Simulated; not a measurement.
# What PN (built on the sites of a database entry of SbAs) distorts into, part 2 of 3

Wanted: the energy along a soft mode of PN (built on the sites of a database entry of SbAs) and the structure at the end.

DFT PBEsol, scalar-relativistic, plane waves, PAW.

So far, highest frequency on the path or at a solved wavevector (cm⁻¹): step 2 (phonons on a q mesh) 512. Also lowest frequency on the path (cm⁻¹): step 2 -545.

The structure was built from a prototype and need not be the compound's stable phase.

## Step 4: The mode frozen in, largest atomic shift 0.32 Å

The atoms are moved along the unstable eigenvector, the largest shift by 0.32 Å, with the cell fixed.

input.yaml

```yaml
crystal:
  lattice:
    - [1.5230062315, 0.8793080578, 2.4870027869]
    - [-1.5230062315, 0.8793080578, 2.4870027869]
    - [0.0, -1.7586161155, 2.4870027869]
  atoms:
    - { symbol: P, position: [0.5475086547, 0.5000003564, 0.5000003564] }
    - { symbol: "N", position: [-0.1050561692, -7.882e-07, -7.882e-07] }
kpoints:
  mp_grid: { grid: [12, 12, 12] }
hamiltonian:
  xc: pbesol
scf:
  occupations: { method: gaussian, width: 0.02 }
output:
  forces: true
  stress: true
  eigenvalues: true
```

Command:

```sh
$ dft run input.yaml --threads 4 --pin off --max-ram 7168MiB --backend cpu --events-out ev --progress --plain --runs-dir out
```

Numbers of over 12 decimals in the logs are rounded to 6 here.

What it wrote:

```text
[...]
Crystal: 2 atoms, lattice volume = 19.983 Å³
Basis set: ecut = 420 eV, 387 PW (Γ), exchange–correlation on 48×48×48 points (8 copies of the dense FFT grid, shifted against one another)
Bands: 9, of which v1, the nominal top of the filled ones, is band 5 counted from 1 (4 counted from 0)
Symmetry: 2 space group operations
[...]
atom   1  P      0.07682222     0.04435333     0.12521615
  atom   2  N     -0.07682220    -0.04435332    -0.12521596
  max |Σ_I F_I| component: 1.93e-7 eV/Å
--- Stress (GPa, compression-positive) ---
       11.159779      12.359961      -0.626005
       12.359961      -3.112275      -0.361424
       -0.626005      -0.361424      17.787003
  P = ⅓ Tr σ = 8.6115 GPa (86.115 kbar)
--- Band table (eV; the first three rows and the last of 476) ---
[...]
[key lines of the parts left out:]
SCF converged after 6 iterations
Free energy (F): -1117.071866 eV
Fermi energy:    12.471559 eV
```

Wall time 2.6 s (4 threads of Arm Neoverse V1, shared host); peak memory 0.41 GiB; 9.7 s of CPU time.

Numbers from this step:

```yaml
pressure: 8.612 GPa
gap_on_the_k_mesh: 0.09238 eV
energy_from_the_undistorted_cell: -211.4 meV/atom
```

The energy, extrapolated to zero smearing, is -211.42 meV/atom against the undistorted cell.

The run ends at a pressure of 8.61 GPa, with forces up to 0.15 eV/Å.

## Step 5: Energy along the mode, all amplitudes (two of the runs are shown above)

An imaginary frequency means negative curvature, so the energy should fall and then rise again as anharmonic terms take over.

This step gave:

```yaml
depth_at_the_lowest_point_sampled: 211.4 meV/atom
largest_atomic_shift_at_that_point: 0.32 Å
```

Table of energy from the parent by largest atomic shift:

```tsv
largest atomic shift (Å)	energy from the parent (meV/atom)
0.000	0
0.040	-8.72
0.080	-32.9
0.140	-87.2
0.220	-162
0.320	-211
0.450	-159
0.600	42.2
```

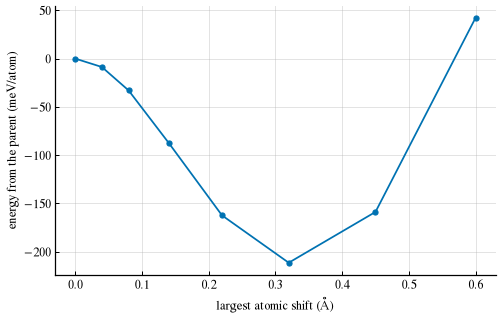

Energy from the parent, plotted against largest atomic shift.

Displacement at unit largest shift by atom:

```tsv
atom	x (Å)	y (Å)	z (Å)	size
P1	0.226	0.131	0.369	0.452
N2	-0.500	-0.289	-0.816	1.000
```

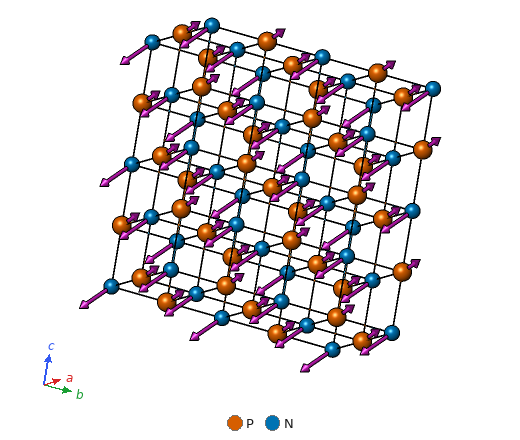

Displacement at unit largest shift as arrows, the longest 1.000 Å. 1×2×2 conventional cells are drawn. Some periodic images of atoms are drawn too.

The lowest of the steps tried is at 0.32 Å, 211 meV/atom below the parent; the bottom of the well need not coincide with a step.

## Step 6: Relaxing from the distorted cell

Starting from the lowest point found, all atoms and the cell are let go, so that strain and other modes of the same symmetry can join in.

Changes to input.yaml since step 4:

```diff
@@ -18 +18,6 @@
   eigenvalues: true
+relax:
+  adjacent_minimum: "off"
+  f_tol: 0.002
+  max_steps: 120
+  cell: { stress_tol: 0.03 }
```

What it wrote:

```text
[...]
Crystal: 2 atoms, lattice volume = 19.983 Å³
Basis set: ecut = 420 eV, 387 PW (Γ), exchange–correlation on 48×48×48 points (8 copies of the dense FFT grid, shifted against one another)
Bands: 9, of which v1, the nominal top of the filled ones, is band 5 counted from 1 (4 counted from 0)
Symmetry: 2 space group operations
[...]
k-points: 476 of 1728 (time reversal used)
[...]
SCF iter   1: F=—  HF=-1117.074572 eV  |F-HF|=—  |Δ(HF+E_count)|=         —  Δρ=8.42e-3  dr2=1.13e-2  ethr=1.77e-3  ⟨swp⟩=6.3  Hψ=35177  notcnv=0
[...]
SCF iter   6: F=-1117.071866 eV  HF=-1117.071866 eV  |F-HF|=2.93e-11  |Δ(HF+E_count)|=   4.95e-9  Δρ=1.36e-6  dr2=1.48e-10  ethr=9.90e-11  ⟨swp⟩=2.4  Hψ=16952  notcnv=0
SCF 1 converged in 6 iterations: F = -1117.071866 eV  dr2 = 1.48e-10
[...]
relax step   1: F+E_penalty+E_count = -1117.07186553 eV  Δ(F+E_penalty+E_count) = +0.000e0 eV  max|allowed force component| = 1.252e-1 eV/Å  Δτ_max = 0.0000 Å  P = +8.612 GPa  Ω = 19.983 Å³  (6 SCF iters, dr2 threshold 1.00e-7 eV, accepted)
Crystal: 2 atoms, lattice volume = 20.843 Å³
Basis set: ecut = 420 eV, 411 PW (Γ), exchange–correlation on 48×48×48 points (8 copies of the dense FFT grid, shifted against one another)
[...]
SCF iter   6: F=-1117.235577 eV  HF=-1117.235577 eV  |F-HF|=1.55e-11  |Δ(HF+E_count)|=  5.96e-10  Δρ=6.14e-7  dr2=2.94e-11  ethr=1.58e-11  ⟨swp⟩=1.7  Hψ=16879  notcnv=0
SCF 2 converged in 6 iterations: F = -1117.235577 eV  dr2 = 2.94e-11
[...]
relax step   2: F+E_penalty+E_count = -1117.23557698 eV  Δ(F+E_penalty+E_count) = -1.637e-1 eV  max|allowed force component| = 4.233e-1 eV/Å  Δτ_max = 0.0008 Å  P = +1.507 GPa  Ω = 20.843 Å³  energy of the carried Pulay correction = -2.572e-3 eV  (6 SCF iters, dr2 threshold 2.00e-7 eV, accepted)
Crystal: 2 atoms, lattice volume = 21.286 Å³
Basis set: ecut = 420 eV, 439 PW (Γ), exchange–correlation on 48×48×48 points (8 copies of the dense FFT grid, shifted against one another)
[...]
SCF iter   6: F=-1117.418524 eV  HF=-1117.418524 eV  |F-HF|=1.27e-11  |Δ(HF+E_count)|=  4.92e-10  Δρ=8.72e-7  dr2=6.73e-11  ethr=2.65e-11  ⟨swp⟩=2.0  Hψ=18828  notcnv=0
SCF 3 converged in 6 iterations: F = -1117.418524 eV  dr2 = 6.73e-11
[...]
relax step   3: F+E_penalty+E_count = -1117.41852402 eV  Δ(F+E_penalty+E_count) = -1.829e-1 eV  max|allowed force component| = 7.995e-1 eV/Å  Δτ_max = 0.0084 Å  P = -0.909 GPa  Ω = 21.286 Å³  energy of the carried Pulay correction = -3.855e-3 eV  (6 SCF iters, dr2 threshold 2.00e-7 eV, accepted)
[... from here on, the SCF cycles and remarks between the steps are left out ...]
relax step   4: F+E_penalty+E_count = -1117.59572346 eV  Δ(F+E_penalty+E_count) = -1.772e-1 eV  max|allowed force component| = 5.037e-1 eV/Å  Δτ_max = 0.0379 Å  P = +2.976 GPa  Ω = 21.652 Å³  energy of the carried Pulay correction = -4.898e-3 eV  (6 SCF iters, dr2 threshold 2.00e-7 eV, accepted)
relax step   5: F+E_penalty+E_count = -1117.64308947 eV  Δ(F+E_penalty+E_count) = -4.737e-2 eV  max|allowed force component| = 6.901e-1 eV/Å  Δτ_max = 0.0565 Å  P = +8.082 GPa  Ω = 22.873 Å³  energy of the carried Pulay correction = -8.239e-3 eV  (6 SCF iters, dr2 threshold 2.00e-7 eV, accepted)
relax step   6: F+E_penalty+E_count = -1117.66327283 eV  Δ(F+E_penalty+E_count) = -2.018e-2 eV  max|allowed force component| = 1.679e-1 eV/Å  Δτ_max = 0.0091 Å  P = -1.314 GPa  Ω = 23.826 Å³  energy of the carried Pulay correction = -1.072e-2 eV  (6 SCF iters, dr2 threshold 2.00e-7 eV, accepted)
relax step   7: F+E_penalty+E_count = -1117.66723481 eV  Δ(F+E_penalty+E_count) = -3.962e-3 eV  max|allowed force component| = 7.980e-3 eV/Å  Δτ_max = 0.0010 Å  P = -0.052 GPa  Ω = 23.613 Å³  energy of the carried Pulay correction = -1.018e-2 eV  (6 SCF iters, dr2 threshold 2.00e-7 eV, accepted)
relax step   8: F+E_penalty+E_count = -1117.66732126 eV  Δ(F+E_penalty+E_count) = -8.645e-5 eV  max|allowed force component| = 2.426e-3 eV/Å  Δτ_max = 0.0006 Å  P = +0.111 GPa  Ω = 23.581 Å³  energy of the carried Pulay correction = -1.009e-2 eV  (6 SCF iters, dr2 threshold 1.19e-7 eV, accepted)
relax step   9: F+E_penalty+E_count = -1117.66727695 eV  Δ(F+E_penalty+E_count) = +4.431e-5 eV  max|allowed force component| = 3.045e-4 eV/Å  Δτ_max = 0.0004 Å  P = -0.001 GPa  Ω = 23.602 Å³  energy of the carried Pulay correction = -1.015e-2 eV  (6 SCF iters, dr2 threshold 1.23e-7 eV, accepted)
relax step  10: F+E_penalty+E_count = -1117.76776531 eV  Δ(F+E_penalty+E_count) = -1.005e-1 eV  max|allowed force component| = 2.892e-2 eV/Å  Δτ_max = 0.0000 Å  P = +4.069 GPa  Ω = 23.602 Å³  stress off target by 7.33e0 GPa  SCF on the basis re-selected at this cell (its energy is not comparable with the rows above)  (7 SCF iters)
relax step  11: F+E_penalty+E_count = -1117.80839155 eV  Δ(F+E_penalty+E_count) = -4.063e-2 eV  max|allowed force component| = 6.922e-3 eV/Å  Δτ_max = 0.0204 Å  P = +2.592 GPa  Ω = 24.880 Å³  energy of the carried Pulay correction = -4.181e-3 eV  (6 SCF iters, dr2 threshold 2.00e-7 eV, accepted)
relax step  12: F+E_penalty+E_count = -1117.82657421 eV  Δ(F+E_penalty+E_count) = -1.818e-2 eV  max|allowed force component| = 8.560e-2 eV/Å  Δτ_max = 0.0201 Å  P = +1.717 GPa  Ω = 26.348 Å³  energy of the carried Pulay correction = -1.131e-2 eV  (6 SCF iters, dr2 threshold 2.00e-7 eV, accepted)
relax step  13: F+E_penalty+E_count = -1117.82309989 eV  Δ(F+E_penalty+E_count) = +3.474e-3 eV  max|allowed force component| = 8.907e-3 eV/Å  Δτ_max = 0.0157 Å  P = -0.656 GPa  Ω = 28.047 Å³  energy of the carried Pulay correction = -2.073e-2 eV  (6 SCF iters, dr2 threshold 2.00e-7 eV, accepted)
relax step  14: F+E_penalty+E_count = -1117.82675035 eV  Δ(F+E_penalty+E_count) = -3.650e-3 eV  max|allowed force component| = 1.937e-2 eV/Å  Δτ_max = 0.0050 Å  P = -0.081 GPa  Ω = 27.544 Å³  energy of the carried Pulay correction = -1.805e-2 eV  (6 SCF iters, dr2 threshold 2.00e-7 eV, accepted)
relax step  15: F+E_penalty+E_count = -1117.82680535 eV  Δ(F+E_penalty+E_count) = -5.500e-5 eV  max|allowed force component| = 9.213e-3 eV/Å  Δτ_max = 0.0006 Å  P = -0.034 GPa  Ω = 27.538 Å³  energy of the carried Pulay correction = -1.802e-2 eV  (6 SCF iters, dr2 threshold 3.22e-8 eV, accepted)
relax step  16: F+E_penalty+E_count = -1117.82676796 eV  Δ(F+E_penalty+E_count) = +3.739e-5 eV  max|allowed force component| = 4.723e-3 eV/Å  Δτ_max = 0.0002 Å  P = +0.067 GPa  Ω = 27.545 Å³  energy of the carried Pulay correction = -1.806e-2 eV  (6 SCF iters, dr2 threshold 1.78e-8 eV, accepted)
relax step  17: F+E_penalty+E_count = -1117.82675673 eV  Δ(F+E_penalty+E_count) = +1.123e-5 eV  max|allowed force component| = 4.863e-4 eV/Å  Δτ_max = 0.0001 Å  P = -0.003 GPa  Ω = 27.548 Å³  energy of the carried Pulay correction = -1.807e-2 eV  (6 SCF iters, dr2 threshold 6.01e-8 eV, accepted)
relax step  18: F+E_penalty+E_count = -1117.85684498 eV  Δ(F+E_penalty+E_count) = -3.009e-2 eV  max|allowed force component| = 5.433e-3 eV/Å  Δτ_max = 0.0000 Å  P = +0.818 GPa  Ω = 27.548 Å³  stress off target by 1.75e0 GPa  SCF on the basis re-selected at this cell (its energy is not comparable with the rows above)  (6 SCF iters)
relax step  19: F+E_penalty+E_count = -1117.86095047 eV  Δ(F+E_penalty+E_count) = -4.105e-3 eV  max|allowed force component| = 1.694e-3 eV/Å  Δτ_max = 0.0090 Å  P = +0.552 GPa  Ω = 28.365 Å³  energy of the carried Pulay correction = -2.024e-3 eV  (6 SCF iters, dr2 threshold 2.00e-7 eV, accepted)
relax step  20: F+E_penalty+E_count = -1117.86070789 eV  Δ(F+E_penalty+E_count) = +2.426e-4 eV  max|allowed force component| = 5.289e-2 eV/Å  Δτ_max = 0.0146 Å  P = +0.382 GPa  Ω = 29.701 Å³  energy of the carried Pulay correction = -6.408e-3 eV  (6 SCF iters, dr2 threshold 2.00e-7 eV, accepted)
relax step  21: F+E_penalty+E_count = -1117.85997798 eV  Δ(F+E_penalty+E_count) = +7.299e-4 eV  max|allowed force component| = 3.210e-2 eV/Å  Δτ_max = 0.0015 Å  P = -0.317 GPa  Ω = 29.905 Å³  energy of the carried Pulay correction = -7.206e-3 eV  (6 SCF iters, dr2 threshold 2.00e-7 eV, accepted)
relax step  22: F+E_penalty+E_count = -1117.86016208 eV  Δ(F+E_penalty+E_count) = -1.841e-4 eV  max|allowed force component| = 4.352e-3 eV/Å  Δτ_max = 0.0007 Å  P = -0.009 GPa  Ω = 29.882 Å³  energy of the carried Pulay correction = -7.121e-3 eV  (6 SCF iters, dr2 threshold 2.00e-7 eV, accepted)
relax step  23: F+E_penalty+E_count = -1117.86018593 eV  Δ(F+E_penalty+E_count) = -2.385e-5 eV  max|allowed force component| = 1.840e-5 eV/Å  Δτ_max = 0.0001 Å  P = +0.000 GPa  Ω = 29.877 Å³  energy of the carried Pulay correction = -7.099e-3 eV  (6 SCF iters, dr2 threshold 1.18e-9 eV, accepted)
relax step  24: F+E_penalty+E_count = -1117.86921789 eV  Δ(F+E_penalty+E_count) = -9.032e-3 eV  max|allowed force component| = 1.655e-3 eV/Å  Δτ_max = 0.0000 Å  P = +0.120 GPa  Ω = 29.877 Å³  stress off target by 3.88e-1 GPa  SCF on the basis re-selected at this cell (its energy is not comparable with the rows above)  (6 SCF iters)
relax step  25: F+E_penalty+E_count = -1117.86884091 eV  Δ(F+E_penalty+E_count) = +3.770e-4 eV  max|allowed force component| = 1.703e-3 eV/Å  Δτ_max = 0.0045 Å  P = +0.034 GPa  Ω = 30.341 Å³  energy of the carried Pulay correction = -1.021e-3 eV  (6 SCF iters, dr2 threshold 2.00e-7 eV, accepted)
relax step  26: F+E_penalty+E_count = -1117.86832316 eV  Δ(F+E_penalty+E_count) = +5.177e-4 eV  max|allowed force component| = 4.363e-3 eV/Å  Δτ_max = 0.0031 Å  P = +0.006 GPa  Ω = 30.611 Å³  energy of the carried Pulay correction = -1.667e-3 eV  (6 SCF iters, dr2 threshold 6.30e-8 eV, accepted)
relax step  27: F+E_penalty+E_count = -1117.86833234 eV  Δ(F+E_penalty+E_count) = -9.171e-6 eV  max|allowed force component| = 1.341e-4 eV/Å  Δτ_max = 0.0006 Å  P = -0.003 GPa  Ω = 30.609 Å³  energy of the carried Pulay correction = -1.663e-3 eV  (6 SCF iters, dr2 threshold 5.73e-9 eV, accepted)
relax step  28: F+E_penalty+E_count = -1117.87015298 eV  Δ(F+E_penalty+E_count) = -1.821e-3 eV  max|allowed force component| = 4.154e-4 eV/Å  Δτ_max = 0.0000 Å  P = +0.021 GPa  Ω = 30.609 Å³  stress off target by 9.06e-2 GPa  SCF on the basis re-selected at this cell (its energy is not comparable with the rows above)  (6 SCF iters)
relax step  29: F+E_penalty+E_count = -1117.86995960 eV  Δ(F+E_penalty+E_count) = +1.934e-4 eV  max|allowed force component| = 1.053e-4 eV/Å  Δτ_max = 0.0013 Å  P = +0.012 GPa  Ω = 30.722 Å³  energy of the carried Pulay correction = -2.347e-4 eV  (6 SCF iters, dr2 threshold 2.05e-8 eV, accepted)
relax step  30: F+E_penalty+E_count = -1117.86981196 eV  Δ(F+E_penalty+E_count) = +1.476e-4 eV  max|allowed force component| = 6.650e-4 eV/Å  Δτ_max = 0.0008 Å  P = -0.004 GPa  Ω = 30.795 Å³  energy of the carried Pulay correction = -3.888e-4 eV  (6 SCF iters, dr2 threshold 3.05e-9 eV, accepted)
[...]
SCF iter   8: F=-1117.870212 eV  HF=-1117.870212 eV  |F-HF|=0.00e0  |Δ(HF+E_count)|=    0.00e0  Δρ=1.95e-9  dr2=5.60e-16  ethr=1.00e-12  ⟨swp⟩=3.9  Hψ=19951  notcnv=0
SCF 31 converged in 8 iterations: F = -1117.870212 eV  dr2 = 5.60e-16
relax step  31: F+E_penalty+E_count = -1117.87021229 eV  Δ(F+E_penalty+E_count) = -4.003e-4 eV  max|allowed force component| = 6.281e-4 eV/Å  Δτ_max = 0.0000 Å  P = +0.001 GPa  Ω = 30.795 Å³  stress off target by 2.31e-2 GPa  SCF on the basis re-selected at this cell (its energy is not comparable with the rows above)  (8 SCF iters)
[...]
SCF converged after 8 iterations
Free energy (F): -1117.870212 eV
[...]
Internal energy: -1117.870212 eV  (E = F + TS)
E sigma→0 (E₀):  -1117.870212 eV
Fermi energy:    4.986734 eV
[...]
--- Forces (eV/Å), atoms counted from 1 ---
  atom   1  P      0.00005200     0.00003002    -0.00062808
  atom   2  N     -0.00005201    -0.00003003     0.00062808
  max |Σ_I F_I| component: 7.76e-9 eV/Å
--- Stress (GPa, compression-positive) ---
       -0.000758       0.009791       0.010342
        0.009791      -0.012064       0.005971
        0.010342       0.005971       0.015256
  P = ⅓ Tr σ = 0.0008 GPa (0.008 kbar)
--- Band table (eV; the first three rows and the last of 476) ---
[...]
--- Relaxed structure (26 steps of the walk, 26 accepted, 5 SCFs on fresh bases) ---
  F+E_penalty+E_count = -1117.87021229 eV   max|allowed force component| = 6.281e-4 eV/Å   (the final SCF, on the basis selected at the relaxed cell)
  cell:  # Å, volume = 30.7950 Å³
    - [2.217900, 1.280505, 3.621685]
    - [-1.419996, 0.692568, 3.340931]
    - [-0.110216, -1.576036, 3.340931]
  atoms:
    - { symbol: P, position: [0.606730, 0.500025, 0.500025] }
    - { symbol: N, position: [-0.164277, -2.5341317646976336e-5, -2.5341317647045725e-5] }
```

Wall time 2.2 min (4 threads); peak memory 0.54 GiB; 8.6 min of CPU time.

The steps of the relaxation (22 of 31):

```tsv
step	energy less that of the first step (eV)	largest force component (eV/Å)	pressure (GPa)	volume (Å³)
1	0.0000	0.1252	8.61	19.98
2	-0.1637	0.4233	1.51	20.84
4	-0.5239	0.5037	2.98	21.65
5	-0.5712	0.6901	8.08	22.87
7	-0.5954	0.0080	-0.05	23.61
8	-0.5955	0.0024	0.11	23.58
10*	-0.6959	0.0289	4.07	23.60
11	-0.7365	0.0069	2.59	24.88
12	-0.7547	0.0856	1.72	26.35
14	-0.7549	0.0194	-0.08	27.54
15	-0.7549	0.0092	-0.03	27.54
17	-0.7549	0.0005	0.00	27.55
18*	-0.7850	0.0054	0.82	27.55
20	-0.7888	0.0529	0.38	29.70
21	-0.7881	0.0321	-0.32	29.90
22	-0.7883	0.0044	-0.01	29.88
24*	-0.7974	0.0017	0.12	29.88
25	-0.7970	0.0017	0.03	30.34
27	-0.7965	0.0001	0.00	30.61
28*	-0.7983	0.0004	0.02	30.61
30	-0.7979	0.0007	0.00	30.80
31*	-0.7983	0.0006	0.00	30.80
```

Relaxation steps marked * repeat the geometry before them on a plane-wave basis chosen anew for their cell, so energy and pressure can jump there. Other such steps can lie between the rows shown.

The run keeps the 2 symmetry operations that it works with, so distortions that break them were not tested.

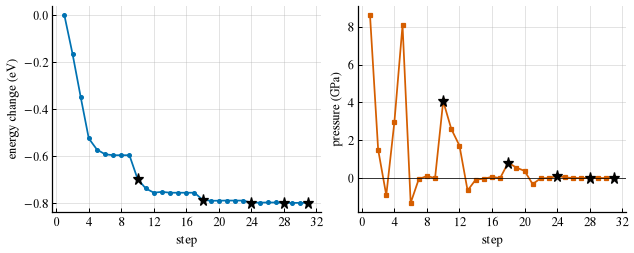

Energy and pressure along the relaxation. Stars mark steps on a basis chosen anew.

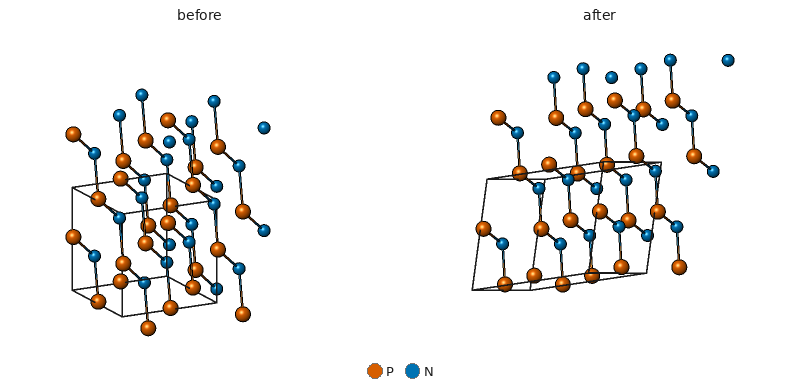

Before and after, at one scale. Bonds to atoms that aren't drawn are left out.

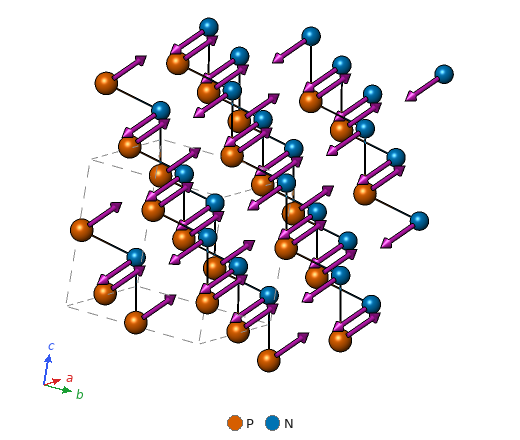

Displacements in the relaxation, exaggerated, measured against the changing cell; the longest in the cell stands for 0.26 Å. Bonds to atoms that aren't drawn are left out. 1×2×2 conventional cells are drawn. Some periodic images of atoms are drawn too.

```tsv
cell as run	before	after	change
a (Å)	3.046	4.436	+45.6 %
b (Å)	3.046	3.696	+21.3 %
c (Å)	3.046	3.696	+21.3 %
α (°)	60.00	41.51	-30.8 %
β (°)	60.00	53.12	-11.5 %
γ (°)	60.00	53.12	-11.5 %
volume (Å³/atom)	9.99	15.40	+54.1 %
```

The atoms that moved most (Å, as changes of fractional coordinates times the final cell):

```tsv
atom	dx	dy	dz	length
P1	0.131	0.076	0.215	0.263
N2	-0.131	-0.076	-0.215	0.263
```

The relaxed structure:

```cif
data_structure
_symmetry_space_group_name_H-M 'P 1'
_symmetry_Int_Tables_number 1
_cell_length_a 4.4357
_cell_length_b 3.6957
_cell_length_c 3.6957
_cell_angle_alpha 41.515
_cell_angle_beta 53.123
_cell_angle_gamma 53.123
_cell_volume 30.80
loop_
_atom_site_label
_atom_site_type_symbol
_atom_site_fract_x
_atom_site_fract_y
_atom_site_fract_z
_atom_site_occupancy
P1 P 0.60673 0.50002 0.50002 1
N2 N 0.83572 0.99997 0.99997 1
```

Numbers from this step:

```yaml
pressure: 8.11e-4 GPa
gap_on_the_k_mesh: 0.3392 eV
volume_per_atom: 15.40 Å³
```

The distorted start has space group Imm2; the relaxation ends in Imm2.

(Continued in part 3 of 3.)

[Logs are printed without paths, hosts, clocks, repeated set-up lines and the standing remarks that a program may print on its own settings, such as how far it seeks lower states.]

[Hosts, paths, dates, database ids (printed as entryN), source tags and the programs' standing remarks are cut or masked in the printed files.]
